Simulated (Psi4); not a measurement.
**Single-point calculation of Si$_{2}$H$_{3}$F$_{3}$**

- system: Si$_{2}$H$_{3}$F$_{3}$, SMILES F[Si](F)(F)[SiH3]
- method: MN15/def2-TZVP, RKS (Psi4 1.11)

The geometry comes from this level: PBE0-D4/def2-TZVP.

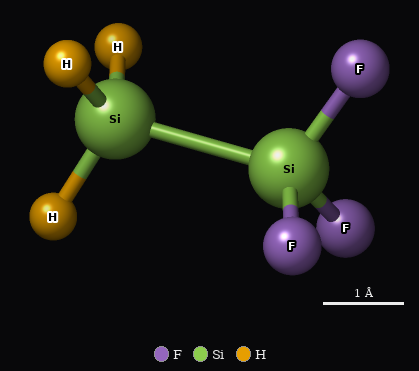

Fig. 1: The input geometry (ball-and-stick view, seen at a tilt). Bond lengths as drawn: F–Si 1.58 Å, H–Si 1.48 Å and Si–Si 2.33 Å.

Input file (calc.py)
```python
import psi4

psi4.set_memory('1600 MB')
psi4.set_num_threads(1)
psi4.core.set_output_file('output.dat', False)

mol = psi4.geometry("""
F      2.47648609    -2.00405456     2.84365987
Si     1.00986964    -1.87177373     0.24282981
F     -0.90574573    -4.16590124     0.20390145
F      3.01524700    -2.37330704    -1.91599332
Si    -1.04067218     1.98496832    -0.28837221
H     -2.88296618     2.32039471     1.79883030
H      0.87040785     4.03607706    -0.23205837
H     -2.36839375     1.96607106    -2.75805528
units bohr
symmetry c1
""")

options = {'puream': True, 'scf_type': 'df', 'dft_radial_points': 35, 'dft_spherical_points': 110}
psi4.set_options(options)

E, wfn = psi4.energy("mn15/def2-TZVP", return_wfn=True)
print(f'mn15/def2-TZVP energy: {E:.10f} Eh')
```

Launch command:
```bash
python calc.py
```

Output
```
=> Loading Basis Set <=

    Name: DEF2-TZVP
    Role: ORBITAL
    Keyword: BASIS

         ---------------------------------------------------------
                                   SCF
                              RKS Reference
                        1 Threads,   1525 MiB Core
         ---------------------------------------------------------

  ==> Geometry <==

    Molecular point group: c1
    Full point group: C1

    Geometry (in Bohr), charge = 0, multiplicity = 1:

       Center              X                  Y                   Z               Mass
    ------------   -----------------  -----------------  -----------------  -----------------
         F            1.770720355713    -0.704144675432     2.679627557737    18.998403162730
         SI           0.304103905713    -0.571863845432     0.078797497737    27.976926534650
         F           -1.611511464287    -2.865991355432     0.039869137737    18.998403162730
         F            2.309481265713    -1.073397155432    -2.080025632263    18.998403162730
         SI          -1.746437914287     3.284878204568    -0.452404522263    27.976926534650
         H           -3.588731914287     3.620304594568     1.634797987737     1.007825032230
         H            0.164642115713     5.335986944568    -0.396090682263     1.007825032230
         H           -3.074159484287     3.265980944568    -2.922087592263     1.007825032230

  Running in c1 symmetry.

  Rotational constants: A =      0.13092  B =      0.06858  C =      0.06858 [cm^-1]
  Rotational constants: A =   3924.81274  B =   2055.94068  C =   2055.92352 [MHz]
  Nuclear repulsion =  316.516510390914277

  Charge       = 0
  Multiplicity = 1
  Electrons    = 58
  Nalpha       = 29
  Nbeta        = 29

  ==> Algorithm <==

  SCF Algorithm Type is DF.
  DIIS enabled.
  MOM disabled.
  Fractional occupation disabled.
  Guess Type is SAD.
  Energy threshold   = 1.00e-06
  Density threshold  = 1.00e-06
  Integral threshold = 1.00e-12

  ==> Primary Basis <==

  Basis Set: DEF2-TZVP
    Blend: DEF2-TZVP
    Number of shells: 71
    Number of basis functions: 185
    Number of Cartesian functions: 210
    Spherical Harmonics?: true
    Max angular momentum: 3

  ==> DFT Potential <==

   => LibXC <=

    Version 7.1.2

   => Composite Functional: MN15 <=

   MN15 Hybrid Meta-GGA Exchange-Correlation Functional

    Deriv               =              1
    GGA                 =           TRUE
    Meta                =           TRUE

    Exchange Hybrid     =           TRUE
    MP2 Hybrid          =          FALSE

   => Exchange Functionals <=

    1.0000   XC_HYB_MGGA_X_MN15

   => Exact (HF) Exchange <=

    0.4400               HF

   => Correlation Functionals <=

    1.0000   XC_MGGA_C_MN15

   => LibXC Density Thresholds  <==

    XC_MGGA_C_MN15:  1.00E-15
    XC_HYB_MGGA_X_MN15:  1.00E-15

   => Molecular Quadrature <=

    Radial Scheme          =       TREUTLER
    Pruning Scheme         =           NONE
    Nuclear Scheme         =       TREUTLER

    Blocking Scheme        =         OCTREE
    BS radius alpha        =              1
    Pruning alpha          =              1
    Radial Points          =             35
    Spherical Points       =            110
    Total Points           =          29994
    Total Blocks           =            293
    Max Points             =            249
    Max Functions          =            175
    Weights Tolerance      =       1.00E-15

   => Loading Basis Set <=

    Name: (DEF2-TZVP AUX)
    Role: JKFIT
    Keyword: DF_BASIS_SCF

  ==> Integral Setup <==

  DFHelper Memory: AOs need 0.138 GiB; user supplied 0.854 GiB.
  SCF_SUBTYPE=INCORE selected. In-core MEM_DF algorithm will be used.
  Using in-core AOs.

  ==> MemDFJK: Density-Fitted J/K Matrices <==

    J tasked:                   Yes
    K tasked:                   Yes
    wK tasked:                   No
    Memory [MiB]:               875
    Algorithm:                 Core
    Schwarz Cutoff:           1E-12
    Mask sparsity (%):       6.7611
    Fitting Condition:        1E-10

   => Auxiliary Basis Set <=

  Basis Set: (DEF2-TZVP AUX)
    Blend: DEF2-UNIVERSAL-JKFIT
    Number of shells: 169
    Number of basis functions: 541
    Number of Cartesian functions: 649
    Spherical Harmonics?: true
    Max angular momentum: 4

  Cached 100.0% of DFT collocation blocks in 0.263 [GiB].

  Minimum eigenvalue in the overlap matrix is 1.9832299470E-03.
  Reciprocal condition number of the overlap matrix is 3.8593343966E-04.
    Using symmetric orthogonalization.

  ==> Pre-Iterations <==

  SCF Guess: Superposition of Atomic Densities via on-the-fly atomic UHF (no occupation information).

   -------------------------
    Irrep   Nso     Nmo
   -------------------------
     A        185     185
   -------------------------
    Total     185     185
   -------------------------

  ==> Iterations <==

                           Total Energy        Delta E     RMS |[F,P]|

   @DF-RKS iter SAD:  -879.50492388307384   -8.79505e+02   0.00000e+00
   @DF-RKS iter   1:  -880.12172836626689   -6.16804e-01   4.07598e-03 ADIIS/DIIS
   @DF-RKS iter   2:  -880.05024682157284    7.14815e-02   5.03937e-03 ADIIS/DIIS
   @DF-RKS iter   3:  -880.27030537067219   -2.20059e-01   5.57393e-04 ADIIS/DIIS
   @DF-RKS iter   4:  -880.27305423640644   -2.74887e-03   6.32407e-05 DIIS
   @DF-RKS iter   5:  -880.27308655938862   -3.23230e-05   1.36116e-05 DIIS
   @DF-RKS iter   6:  -880.27308811149874   -1.55211e-06   2.51080e-06 DIIS
   @DF-RKS iter   7:  -880.27308817847745   -6.69787e-08   1.19112e-06 DIIS
   @DF-RKS iter   8:  -880.27308819142218   -1.29447e-08   3.93429e-07 DIIS
  Energy and wave function converged.

  ==> Post-Iterations <==

   Electrons on quadrature grid:
      Ntotal   =   58.0003128322 ; deviation = 3.128e-04

    Orbital Energies [Eh]
    ---------------------

    Doubly Occupied:

       1A    -65.372554     2A    -65.301113     3A    -24.300084
       4A    -24.299211     5A    -24.298898     6A     -5.238728
       7A     -5.178560     8A     -3.760643     9A     -3.760635
      10A     -3.757797    11A     -3.698629    12A     -3.697932
      13A     -3.697917    14A     -1.270015    15A     -1.240338
      16A     -1.239883    17A     -0.648988    18A     -0.602226
      19A     -0.578035    20A     -0.577822    21A     -0.546146
      22A     -0.528450    23A     -0.528260    24A     -0.503412
      25A     -0.503024    26A     -0.485191    27A     -0.411676
      28A     -0.411618    29A     -0.366509

    Virtual:

      30A      0.002924    31A      0.003074    32A      0.037584
      33A      0.055575    34A      0.090940    35A      0.091276
      36A      0.111153    37A      0.179067    38A      0.179150
      39A      0.205464    40A      0.237489    41A      0.245923
      42A      0.246065    43A      0.270696    44A      0.288853
      45A      0.288896    46A      0.337371    47A      0.337480
      48A      0.360465    49A      0.399757    50A      0.399862
      51A      0.428743    52A      0.480439    53A      0.480927
      54A      0.492597    55A      0.552401    56A      0.552538
      57A      0.558061    58A      0.605466    59A      0.650375
      60A      0.650656    61A      0.686119    62A      0.696151
      63A      0.696377    64A      0.786659    65A      0.786872
      66A      0.813663    67A      0.836844    68A      0.865257
      69A      0.906162    70A      0.906385    71A      0.969522
      72A      0.970290    73A      0.972739    74A      0.989161
      75A      0.989538    76A      0.999210    77A      0.999555
      78A      1.048110    79A      1.049279    80A      1.049479
      81A      1.105573    82A      1.106334    83A      1.137985
      84A      1.149987    85A      1.150597    86A      1.151103
      87A      1.188856    88A      1.270217    89A      1.285164
      90A      1.285731    91A      1.363712    92A      1.363997
      93A      1.373523    94A      1.520463    95A      1.521057
      96A      1.589651    97A      1.613699    98A      1.614711
      99A      1.791843   100A      1.831938   101A      1.833242
     102A      1.892548   103A      1.919425   104A      1.920573
     105A      1.955497   106A      2.004569   107A      2.035055
     108A      2.035600   109A      2.152036   110A      2.152852
     111A      2.196370   112A      2.221574   113A      2.222947
     114A      2.241174   115A      2.467921   116A      2.482416
     117A      2.503439   118A      2.504486   119A      2.518500
     120A      2.539508   121A      2.573676   122A      2.573878
     123A      2.639085   124A      2.639896   125A      2.747016
     126A      2.748167   127A      3.234000   128A      3.234995
     129A      3.261947   130A      3.295810   131A      3.296765
     132A      3.313724   133A      3.510272   134A      3.716417
     135A      3.716888   136A      3.973860   137A      4.039236
     138A      4.042100   139A      5.933343   140A      5.933501
     141A      5.973737   142A      6.073946   143A      6.074158
     144A      6.074630   145A      6.682096   146A      6.700716
     147A      6.701804   148A      6.715769   149A      6.718058
     150A      6.720400   151A      6.722717   152A      6.724309
     153A      6.729078   154A      6.744755   155A      6.745359
     156A      6.759396   157A      6.775508   158A      6.775552
     159A      6.776456   160A      6.793118   161A      6.812248
     162A      6.813372   163A      6.902420   164A      7.100072
     165A      7.100648   166A      8.063046   167A      8.078272
     168A      8.079460   169A      8.147454   170A      8.148288
     171A      8.199320   172A      8.368059   173A      8.370039
     174A      8.370911   175A      8.398479   176A      8.430964
     177A      8.471393   178A      8.472069   179A      8.631966
     180A      8.633709   181A     10.472120   182A     11.292900
     183A     54.637582   184A     54.705145   185A     54.705597

    Final Occupation by Irrep:
              A
    DOCC [    29 ]
    NA   [    29 ]
    NB   [    29 ]

  @DF-RKS Final Energy:  -880.27308819142218

   => Energetics <=

    Nuclear Repulsion Energy =            316.5165103909142772
    One-Electron Energy =               -1853.4326917326557123
    Two-Electron Energy =                 699.0731271763779660
    DFT Exchange-Correlation Energy =     -42.4300340260587774
    Empirical Dispersion Energy =           0.0000000000000000
    VV10 Nonlocal Energy =                  0.0000000000000000
    Total Energy =                       -880.2730881914221754

Computation Completed

Properties will be evaluated at   0.000000,   0.000000,   0.000000 [a0]

Properties computed using the SCF density matrix

 Multipole Moments:

 ------------------------------------------------------------------------------------
     Multipole            Electronic (a.u.)      Nuclear  (a.u.)        Total (a.u.)
 ------------------------------------------------------------------------------------

 L = 1.  Multiply by 2.5417464519 to convert [e a0] to [Debye]
 Dipole X            :          4.1200427           -4.4727140           -0.3526713
 Dipole Y            :         -7.7433410            8.4126748            0.6693339
 Dipole Z            :          1.0676609           -1.1586391           -0.0909781
 Magnitude           :                                                    0.7620118

 ------------------------------------------------------------------------------------

	total time  =          7 seconds =       0.12 minutes
```

Standard output
```
mn15/def2-TZVP energy: -880.2730881914 Eh
```

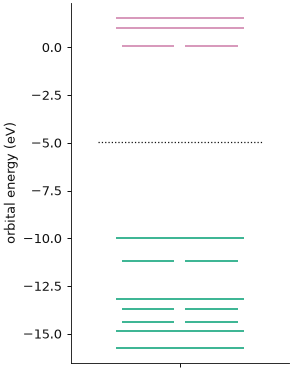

Fig. 2: Orbital energies near the frontier; the dotted line parts filled from empty levels, and levels within 0.02 eV of each other stand side by side. Highest filled −9.97 eV, lowest empty 0.08 eV, 10.05 eV apart.

Results in brief

```tsv
quantity	value
outcome	converged
total energy	−880.273088 hartree
basis functions	185
HOMO	−9.97 eV
LUMO	0.08 eV
dipole moment	1.94 D
hardware	1 thread of Intel Xeon @ 2.50GHz (Skylake/Cascade Lake), 16 GiB of memory available, shared host
wall time	8.1 s
peak memory	0.62 GiB
```
